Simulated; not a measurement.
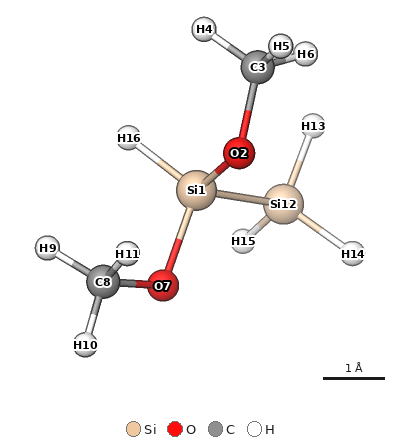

*The starting structure (ball-and-stick view, seen at a tilt; atoms are numbered from 1 in the order of the input).*

Bond lengths as drawn: C–H 1.10 to 1.11 Å, C–O 1.45 to 1.46 Å, H–Si 1.44 to 1.45 Å, O–Si 1.71 to 1.72 Å and Si–Si 2.26 Å.

Molecular dynamics of C$_{2}$H$_{10}$O$_{2}$Si$_{2}$ (part 1 of 3)

- system: C$_{2}$H$_{10}$O$_{2}$Si$_{2}$
- method: RKS CAM-B3LYP/STO-3G

It belongs to a series of runs on one base structure; here: dynamics from the start. Figures and captions count atoms from 1; the log counts them from 0 in places.

**The input**
```yaml
crystal:
  periodic: [false, false, false]
  atoms:
    - { symbol: Si, position_ang: [-0.023659, 0.036062, -0.142118] }
    - { symbol: O, position_ang: [0.2373, -0.214755, 1.538498] }
    - { symbol: C, position_ang: [-1.001991, -0.531225, 2.221411] }
    - { symbol: H, position_ang: [-1.520503, -1.421966, 1.807432] }
    - { symbol: H, position_ang: [-0.758681, -0.749588, 3.277019] }
    - { symbol: H, position_ang: [-1.733407, 0.304922, 2.218176] }
    - { symbol: O, position_ang: [1.544107, 0.106289, -0.819108] }
    - { symbol: C, position_ang: [2.266472, -1.134841, -0.582613] }
    - { symbol: H, position_ang: [1.789706, -2.012757, -1.06678] }
    - { symbol: H, position_ang: [3.276781, -1.021286, -1.015098] }
    - { symbol: H, position_ang: [2.384059, -1.37012, 0.494712] }
    - { symbol: Si, position_ang: [-1.06728, 1.969521, -0.667918] }
    - { symbol: H, position_ang: [-2.410817, 1.969305, -0.152654] }
    - { symbol: H, position_ang: [-0.37981, 3.109774, -0.124313] }
    - { symbol: H, position_ang: [-1.14296, 2.120518, -2.096706] }
    - { symbol: H, position_ang: [-0.748316, -1.118552, -0.64474] }
basis:
  gaussian: { orbitals: STO-3G }
hamiltonian:
  xc: cam_b3lyp
md:
  timestep: 1.0
  n_steps: 241
  ensemble: nve
  temperature: 1500.0
  initial_velocities: maxwell_boltzmann
  seed: 779929
```

Run on 1 thread of Arm Neoverse V1, 24 GiB of memory available, shared host.

Command:
```bash
dft run input.yaml --threads 1 --pin off --max-ram 2048MiB --backend cpu --events-out ev --progress --plain --runs-dir out
```

**What the program printed**
```
Engine: dft, aarch64-unknown-linux-gnu
Functional definition: CAM-B3LYP
  parameter alpha = 0.19
  parameter beta = 0.46
  parameter omega = 0.33/bohr
  parameter ac = 0.81
  exchange = (1 - alpha - beta)*b88_x + beta*b88_x_sr(omega) + alpha*exact_x + beta*exact_x_lr(omega)
  correlation = (1 - ac)*vwn5_c + ac*lyp_c
689 factors; integrals over basis functions are off by at most 8.3e-6 eV
286 factors; integrals over basis functions are off by at most 6.7e-7 eV
mean field evaluation 1: about -21814.3442 eV, gradient 3.2e1 eV
mean field evaluation 2: about -21815.5106 eV, gradient 2.9e1 eV
mean field evaluation 4: about -21817.8616 eV, gradient 4.8e-1 eV
mean field evaluation 8: about -21817.7953 eV, gradient 4.5e-2 eV
mean field -21817.79525658 eV, -801.7891870466 hartree, gradient 1.2e-5 eV, S^2 0.000000; 0 other end points of the search recorded, 0 dependent functions left out
the calculation of the forces begins
reference -21817.79537384 eV, -801.7891913559 hartree; 33, 33 occupied and 15, 15 virtual orbitals, 689 factors
md step     0: t =     0.00 fs  T =  1500.0 K  F+E_penalty+E_count = -21817.79525658 eV  E_kin = 2.714460 eV  conserved = -21815.08079660 eV  (23 SCF iters)
these checks for a lower state are left out or cut short: starts, cluster_reference, orbital_swaps, neighbouring_geometries, increment
689 factors; integrals over basis functions are off by at most 8.3e-6 eV
286 factors; integrals over basis functions are off by at most 6.7e-7 eV
mean field evaluation 16: about -21817.4220 eV, gradient 3.1e0 eV
mean field -21817.38283295 eV, -801.7740307576 hartree, gradient 7.9e-6 eV, S^2 0.000000; 0 other end points of the search recorded, 0 dependent functions left out
the calculation of the forces begins
reference -21817.38295070 eV, -801.7740350849 hartree; 33, 33 occupied and 15, 15 virtual orbitals, 689 factors
md step     1: t =     1.00 fs  T =  1292.2 K  F+E_penalty+E_count = -21817.38283295 eV  E_kin = 2.338353 eV  conserved = -21815.04447960 eV  (27 SCF iters)
[... from here on the SCF iterations and repeated set-up lines of each step are left out, up to the last step ...]
md step     2: t =     2.00 fs  T =   900.4 K  F+E_penalty+E_count = -21816.62311429 eV  E_kin = 1.629324 eV  conserved = -21814.99379051 eV  (27 SCF iters)
md step     3: t =     3.00 fs  T =   702.8 K  F+E_penalty+E_count = -21816.25791756 eV  E_kin = 1.271764 eV  conserved = -21814.98615358 eV  (27 SCF iters)
md step     4: t =     4.00 fs  T =   781.4 K  F+E_penalty+E_count = -21816.42686911 eV  E_kin = 1.414063 eV  conserved = -21815.01280631 eV  (27 SCF iters)
md step     5: t =     5.00 fs  T =   936.6 K  F+E_penalty+E_count = -21816.73499836 eV  E_kin = 1.694925 eV  conserved = -21815.04007338 eV  (27 SCF iters)
md step     6: t =     6.00 fs  T =   941.6 K  F+E_penalty+E_count = -21816.75441148 eV  E_kin = 1.703973 eV  conserved = -21815.05043815 eV  (27 SCF iters)
md step     7: t =     7.00 fs  T =   754.1 K  F+E_penalty+E_count = -21816.38136458 eV  E_kin = 1.364648 eV  conserved = -21815.01671681 eV  (27 SCF iters)
md step     8: t =     8.00 fs  T =   628.3 K  F+E_penalty+E_count = -21816.12846033 eV  E_kin = 1.136998 eV  conserved = -21814.99146194 eV  (27 SCF iters)
md step     9: t =     9.00 fs  T =   721.7 K  F+E_penalty+E_count = -21816.33206915 eV  E_kin = 1.306055 eV  conserved = -21815.02601424 eV  (27 SCF iters)
md step    10: t =    10.00 fs  T =   840.9 K  F+E_penalty+E_count = -21816.55876358 eV  E_kin = 1.521639 eV  conserved = -21815.03712428 eV  (27 SCF iters)
md step    11: t =    11.00 fs  T =   860.1 K  F+E_penalty+E_count = -21816.58500042 eV  E_kin = 1.556476 eV  conserved = -21815.02852419 eV  (27 SCF iters)
md step    12: t =    12.00 fs  T =   825.8 K  F+E_penalty+E_count = -21816.51335771 eV  E_kin = 1.494453 eV  conserved = -21815.01890456 eV  (27 SCF iters)
md step    13: t =    13.00 fs  T =   803.8 K  F+E_penalty+E_count = -21816.47408821 eV  E_kin = 1.454640 eV  conserved = -21815.01944810 eV  (27 SCF iters)
md step    14: t =    14.00 fs  T =   803.2 K  F+E_penalty+E_count = -21816.47284295 eV  E_kin = 1.453551 eV  conserved = -21815.01929226 eV  (27 SCF iters)
md step    15: t =    15.00 fs  T =   812.3 K  F+E_penalty+E_count = -21816.49524169 eV  E_kin = 1.469924 eV  conserved = -21815.02531750 eV  (27 SCF iters)
md step    16: t =    16.00 fs  T =   784.5 K  F+E_penalty+E_count = -21816.45251903 eV  E_kin = 1.419621 eV  conserved = -21815.03289821 eV  (27 SCF iters)
md step    17: t =    17.00 fs  T =   721.3 K  F+E_penalty+E_count = -21816.31001770 eV  E_kin = 1.305295 eV  conserved = -21815.00472237 eV  (24 SCF iters)
md step    18: t =    18.00 fs  T =   796.8 K  F+E_penalty+E_count = -21816.44765355 eV  E_kin = 1.441849 eV  conserved = -21815.00580434 eV  (27 SCF iters)
md step    19: t =    19.00 fs  T =   974.1 K  F+E_penalty+E_count = -21816.81535489 eV  E_kin = 1.762737 eV  conserved = -21815.05261768 eV  (27 SCF iters)
md step    20: t =    20.00 fs  T =   954.2 K  F+E_penalty+E_count = -21816.77902602 eV  E_kin = 1.726814 eV  conserved = -21815.05221185 eV  (27 SCF iters)
md step    21: t =    21.00 fs  T =   718.3 K  F+E_penalty+E_count = -21816.31184566 eV  E_kin = 1.299945 eV  conserved = -21815.01190072 eV  (27 SCF iters)
md step    22: t =    22.00 fs  T =   556.5 K  F+E_penalty+E_count = -21815.99344193 eV  E_kin = 1.007059 eV  conserved = -21814.98638281 eV  (27 SCF iters)
md step    23: t =    23.00 fs  T =   650.4 K  F+E_penalty+E_count = -21816.18652768 eV  E_kin = 1.177028 eV  conserved = -21815.00949982 eV  (27 SCF iters)
md step    24: t =    24.00 fs  T =   850.4 K  F+E_penalty+E_count = -21816.57729508 eV  E_kin = 1.538893 eV  conserved = -21815.03840187 eV  (27 SCF iters)
md step    25: t =    25.00 fs  T =   922.9 K  F+E_penalty+E_count = -21816.71780468 eV  E_kin = 1.670064 eV  conserved = -21815.04774104 eV  (27 SCF iters)
md step    26: t =    26.00 fs  T =   796.0 K  F+E_penalty+E_count = -21816.47011392 eV  E_kin = 1.440517 eV  conserved = -21815.02959688 eV  (27 SCF iters)
md step    27: t =    27.00 fs  T =   645.2 K  F+E_penalty+E_count = -21816.15581487 eV  E_kin = 1.167599 eV  conserved = -21814.98821608 eV  (27 SCF iters)
md step    28: t =    28.00 fs  T =   738.9 K  F+E_penalty+E_count = -21816.34152974 eV  E_kin = 1.337119 eV  conserved = -21815.00441077 eV  (27 SCF iters)
md step    29: t =    29.00 fs  T =   970.6 K  F+E_penalty+E_count = -21816.80866377 eV  E_kin = 1.756412 eV  conserved = -21815.05225177 eV  (27 SCF iters)
md step    30: t =    30.00 fs  T =  1022.5 K  F+E_penalty+E_count = -21816.89739575 eV  E_kin = 1.850374 eV  conserved = -21815.04702167 eV  (27 SCF iters)
md step    31: t =    31.00 fs  T =   885.4 K  F+E_penalty+E_count = -21816.62364512 eV  E_kin = 1.602268 eV  conserved = -21815.02137675 eV  (27 SCF iters)
md step    32: t =    32.00 fs  T =   733.4 K  F+E_penalty+E_count = -21816.34197490 eV  E_kin = 1.327207 eV  conserved = -21815.01476822 eV  (27 SCF iters)
md step    33: t =    33.00 fs  T =   644.0 K  F+E_penalty+E_count = -21816.17925617 eV  E_kin = 1.165423 eV  conserved = -21815.01383278 eV  (27 SCF iters)
md step    34: t =    34.00 fs  T =   633.8 K  F+E_penalty+E_count = -21816.15709608 eV  E_kin = 1.146970 eV  conserved = -21815.01012577 eV  (27 SCF iters)
md step    35: t =    35.00 fs  T =   700.6 K  F+E_penalty+E_count = -21816.29350480 eV  E_kin = 1.267917 eV  conserved = -21815.02558824 eV  (24 SCF iters)
md step    36: t =    36.00 fs  T =   745.5 K  F+E_penalty+E_count = -21816.38495524 eV  E_kin = 1.349100 eV  conserved = -21815.03585549 eV  (27 SCF iters)
md step    37: t =    37.00 fs  T =   728.7 K  F+E_penalty+E_count = -21816.33668225 eV  E_kin = 1.318692 eV  conserved = -21815.01799068 eV  (27 SCF iters)
md step    38: t =    38.00 fs  T =   738.3 K  F+E_penalty+E_count = -21816.36479401 eV  E_kin = 1.336077 eV  conserved = -21815.02871659 eV  (27 SCF iters)
md step    39: t =    39.00 fs  T =   737.5 K  F+E_penalty+E_count = -21816.36663835 eV  E_kin = 1.334683 eV  conserved = -21815.03195572 eV  (27 SCF iters)
md step    40: t =    40.00 fs  T =   708.2 K  F+E_penalty+E_count = -21816.29759075 eV  E_kin = 1.281665 eV  conserved = -21815.01592581 eV  (26 SCF iters)
md step    41: t =    41.00 fs  T =   736.9 K  F+E_penalty+E_count = -21816.35088115 eV  E_kin = 1.333464 eV  conserved = -21815.01741704 eV  (27 SCF iters)
md step    42: t =    42.00 fs  T =   814.6 K  F+E_penalty+E_count = -21816.50181410 eV  E_kin = 1.474209 eV  conserved = -21815.02760502 eV  (27 SCF iters)
md step    43: t =    43.00 fs  T =   853.1 K  F+E_penalty+E_count = -21816.57673261 eV  E_kin = 1.543831 eV  conserved = -21815.03290205 eV  (27 SCF iters)
md step    44: t =    44.00 fs  T =   799.8 K  F+E_penalty+E_count = -21816.47644614 eV  E_kin = 1.447274 eV  conserved = -21815.02917220 eV  (27 SCF iters)
md step    45: t =    45.00 fs  T =   681.0 K  F+E_penalty+E_count = -21816.25303351 eV  E_kin = 1.232275 eV  conserved = -21815.02075818 eV  (27 SCF iters)
md step    46: t =    46.00 fs  T =   589.1 K  F+E_penalty+E_count = -21816.06916465 eV  E_kin = 1.066007 eV  conserved = -21815.00315735 eV  (27 SCF iters)
md step    47: t =    47.00 fs  T =   669.0 K  F+E_penalty+E_count = -21816.20896753 eV  E_kin = 1.210573 eV  conserved = -21814.99839482 eV  (27 SCF iters)
md step    48: t =    48.00 fs  T =   917.6 K  F+E_penalty+E_count = -21816.70357964 eV  E_kin = 1.660611 eV  conserved = -21815.04296893 eV  (26 SCF iters)
md step    49: t =    49.00 fs  T =  1045.5 K  F+E_penalty+E_count = -21816.95472875 eV  E_kin = 1.892036 eV  conserved = -21815.06269279 eV  (27 SCF iters)
md step    50: t =    50.00 fs  T =   926.9 K  F+E_penalty+E_count = -21816.70177174 eV  E_kin = 1.677429 eV  conserved = -21815.02434261 eV  (27 SCF iters)
md step    51: t =    51.00 fs  T =   799.4 K  F+E_penalty+E_count = -21816.45118170 eV  E_kin = 1.446621 eV  conserved = -21815.00456030 eV  (27 SCF iters)
md step    52: t =    52.00 fs  T =   816.6 K  F+E_penalty+E_count = -21816.49482171 eV  E_kin = 1.477794 eV  conserved = -21815.01702773 eV  (28 SCF iters)
md step    53: t =    53.00 fs  T =   898.4 K  F+E_penalty+E_count = -21816.65265346 eV  E_kin = 1.625826 eV  conserved = -21815.02682765 eV  (24 SCF iters)
md step    54: t =    54.00 fs  T =   948.3 K  F+E_penalty+E_count = -21816.74343396 eV  E_kin = 1.716120 eV  conserved = -21815.02731419 eV  (27 SCF iters)
md step    55: t =    55.00 fs  T =   940.9 K  F+E_penalty+E_count = -21816.72922463 eV  E_kin = 1.702614 eV  conserved = -21815.02661094 eV  (26 SCF iters)
md step    56: t =    56.00 fs  T =   890.3 K  F+E_penalty+E_count = -21816.63076608 eV  E_kin = 1.611108 eV  conserved = -21815.01965856 eV  (27 SCF iters)
md step    57: t =    57.00 fs  T =   856.1 K  F+E_penalty+E_count = -21816.56438193 eV  E_kin = 1.549197 eV  conserved = -21815.01518527 eV  (27 SCF iters)
md step    58: t =    58.00 fs  T =   856.8 K  F+E_penalty+E_count = -21816.58383561 eV  E_kin = 1.550479 eV  conserved = -21815.03335698 eV  (27 SCF iters)
md step    59: t =    59.00 fs  T =   804.1 K  F+E_penalty+E_count = -21816.48473851 eV  E_kin = 1.455089 eV  conserved = -21815.02964966 eV  (27 SCF iters)
md step    60: t =    60.00 fs  T =   753.0 K  F+E_penalty+E_count = -21816.36675565 eV  E_kin = 1.362717 eV  conserved = -21815.00403907 eV  (26 SCF iters)
md step    61: t =    61.00 fs  T =   821.4 K  F+E_penalty+E_count = -21816.52311256 eV  E_kin = 1.486403 eV  conserved = -21815.03670971 eV  (27 SCF iters)
md step    62: t =    62.00 fs  T =   820.9 K  F+E_penalty+E_count = -21816.53747436 eV  E_kin = 1.485491 eV  conserved = -21815.05198374 eV  (27 SCF iters)
md step    63: t =    63.00 fs  T =   633.4 K  F+E_penalty+E_count = -21816.16566247 eV  E_kin = 1.146287 eV  conserved = -21815.01937574 eV  (27 SCF iters)
md step    64: t =    64.00 fs  T =   457.1 K  F+E_penalty+E_count = -21815.82428837 eV  E_kin = 0.827276 eV  conserved = -21814.99701207 eV  (27 SCF iters)
md step    65: t =    65.00 fs  T =   462.8 K  F+E_penalty+E_count = -21815.84173310 eV  E_kin = 0.837498 eV  conserved = -21815.00423512 eV  (28 SCF iters)
md step    66: t =    66.00 fs  T =   621.8 K  F+E_penalty+E_count = -21816.14053835 eV  E_kin = 1.125260 eV  conserved = -21815.01527816 eV  (28 SCF iters)
md step    67: t =    67.00 fs  T =   827.4 K  F+E_penalty+E_count = -21816.53057486 eV  E_kin = 1.497287 eV  conserved = -21815.03328765 eV  (27 SCF iters)
md step    68: t =    68.00 fs  T =   918.0 K  F+E_penalty+E_count = -21816.71912781 eV  E_kin = 1.661238 eV  conserved = -21815.05788956 eV  (27 SCF iters)
md step    69: t =    69.00 fs  T =   767.8 K  F+E_penalty+E_count = -21816.42141923 eV  E_kin = 1.389516 eV  conserved = -21815.03190304 eV  (26 SCF iters)
md step    70: t =    70.00 fs  T =   611.3 K  F+E_penalty+E_count = -21816.08570028 eV  E_kin = 1.106302 eV  conserved = -21814.97939878 eV  (26 SCF iters)
md step    71: t =    71.00 fs  T =   755.2 K  F+E_penalty+E_count = -21816.38423351 eV  E_kin = 1.366651 eV  conserved = -21815.01758218 eV  (25 SCF iters)
md step    72: t =    72.00 fs  T =   985.7 K  F+E_penalty+E_count = -21816.83636676 eV  E_kin = 1.783803 eV  conserved = -21815.05256353 eV  (26 SCF iters)
md step    73: t =    73.00 fs  T =  1004.4 K  F+E_penalty+E_count = -21816.86533669 eV  E_kin = 1.817663 eV  conserved = -21815.04767382 eV  (25 SCF iters)
md step    74: t =    74.00 fs  T =   805.3 K  F+E_penalty+E_count = -21816.48418025 eV  E_kin = 1.457323 eV  conserved = -21815.02685703 eV  (25 SCF iters)
md step    75: t =    75.00 fs  T =   565.6 K  F+E_penalty+E_count = -21816.02190017 eV  E_kin = 1.023557 eV  conserved = -21814.99834303 eV  (26 SCF iters)
md step    76: t =    76.00 fs  T =   510.8 K  F+E_penalty+E_count = -21815.91341632 eV  E_kin = 0.924424 eV  conserved = -21814.98899230 eV  (26 SCF iters)
md step    77: t =    77.00 fs  T =   693.5 K  F+E_penalty+E_count = -21816.27795969 eV  E_kin = 1.255010 eV  conserved = -21815.02294962 eV  (26 SCF iters)
md step    78: t =    78.00 fs  T =   868.3 K  F+E_penalty+E_count = -21816.63136508 eV  E_kin = 1.571279 eV  conserved = -21815.06008653 eV  (25 SCF iters)
md step    79: t =    79.00 fs  T =   800.1 K  F+E_penalty+E_count = -21816.48493382 eV  E_kin = 1.447894 eV  conserved = -21815.03703948 eV  (26 SCF iters)
md step    80: t =    80.00 fs  T =   682.2 K  F+E_penalty+E_count = -21816.22253640 eV  E_kin = 1.234618 eV  conserved = -21814.98791881 eV  (26 SCF iters)
md step    81: t =    81.00 fs  T =   783.0 K  F+E_penalty+E_count = -21816.44940004 eV  E_kin = 1.417021 eV  conserved = -21815.03237865 eV  (26 SCF iters)
md step    82: t =    82.00 fs  T =   879.0 K  F+E_penalty+E_count = -21816.63583223 eV  E_kin = 1.590744 eV  conserved = -21815.04508778 eV  (25 SCF iters)
md step    83: t =    83.00 fs  T =   824.3 K  F+E_penalty+E_count = -21816.50980935 eV  E_kin = 1.491608 eV  conserved = -21815.01820175 eV  (26 SCF iters)
md step    84: t =    84.00 fs  T =   763.1 K  F+E_penalty+E_count = -21816.38926360 eV  E_kin = 1.381014 eV  conserved = -21815.00824987 eV  (26 SCF iters)
md step    85: t =    85.00 fs  T =   783.1 K  F+E_penalty+E_count = -21816.43242353 eV  E_kin = 1.417055 eV  conserved = -21815.01536865 eV  (25 SCF iters)
md step    86: t =    86.00 fs  T =   842.2 K  F+E_penalty+E_count = -21816.54955250 eV  E_kin = 1.524090 eV  conserved = -21815.02546241 eV  (26 SCF iters)
md step    87: t =    87.00 fs  T =   862.4 K  F+E_penalty+E_count = -21816.59380177 eV  E_kin = 1.560544 eV  conserved = -21815.03325777 eV  (27 SCF iters)
md step    88: t =    88.00 fs  T =   783.5 K  F+E_penalty+E_count = -21816.45695301 eV  E_kin = 1.417777 eV  conserved = -21815.03917580 eV  (27 SCF iters)
md step    89: t =    89.00 fs  T =   606.4 K  F+E_penalty+E_count = -21816.11644807 eV  E_kin = 1.097330 eV  conserved = -21815.01911827 eV  (26 SCF iters)
md step    90: t =    90.00 fs  T =   545.8 K  F+E_penalty+E_count = -21815.96936579 eV  E_kin = 0.987741 eV  conserved = -21814.98162526 eV  (28 SCF iters)
md step    91: t =    91.00 fs  T =   764.1 K  F+E_penalty+E_count = -21816.42681849 eV  E_kin = 1.382720 eV  conserved = -21815.04409857 eV  (23 SCF iters)
md step    92: t =    92.00 fs  T =   894.2 K  F+E_penalty+E_count = -21816.68289594 eV  E_kin = 1.618244 eV  conserved = -21815.06465165 eV  (27 SCF iters)
md step    93: t =    93.00 fs  T =   719.8 K  F+E_penalty+E_count = -21816.33135187 eV  E_kin = 1.302593 eV  conserved = -21815.02875862 eV  (26 SCF iters)
md step    94: t =    94.00 fs  T =   465.5 K  F+E_penalty+E_count = -21815.83709996 eV  E_kin = 0.842350 eV  conserved = -21814.99475003 eV  (28 SCF iters)
md step    95: t =    95.00 fs  T =   406.5 K  F+E_penalty+E_count = -21815.71981410 eV  E_kin = 0.735608 eV  conserved = -21814.98420660 eV  (27 SCF iters)
md step    96: t =    96.00 fs  T =   625.6 K  F+E_penalty+E_count = -21816.13787735 eV  E_kin = 1.132089 eV  conserved = -21815.00578831 eV  (27 SCF iters)
md step    97: t =    97.00 fs  T =   947.7 K  F+E_penalty+E_count = -21816.76063544 eV  E_kin = 1.714987 eV  conserved = -21815.04564813 eV  (27 SCF iters)
md step    98: t =    98.00 fs  T =  1063.2 K  F+E_penalty+E_count = -21816.99598825 eV  E_kin = 1.924020 eV  conserved = -21815.07196785 eV  (27 SCF iters)
md step    99: t =    99.00 fs  T =   829.1 K  F+E_penalty+E_count = -21816.53397346 eV  E_kin = 1.500323 eV  conserved = -21815.03365073 eV  (27 SCF iters)
md step   100: t =   100.00 fs  T =   593.1 K  F+E_penalty+E_count = -21816.03893158 eV  E_kin = 1.073374 eV  conserved = -21814.96555782 eV  (27 SCF iters)
```

Cost: the CAM-B3LYP/STO-3G dynamics run behind this (16 atoms in its input) took 19 min (wall time) on one thread of Arm Neoverse V1. The machine was shared, so the time is rough. The program was a development build.
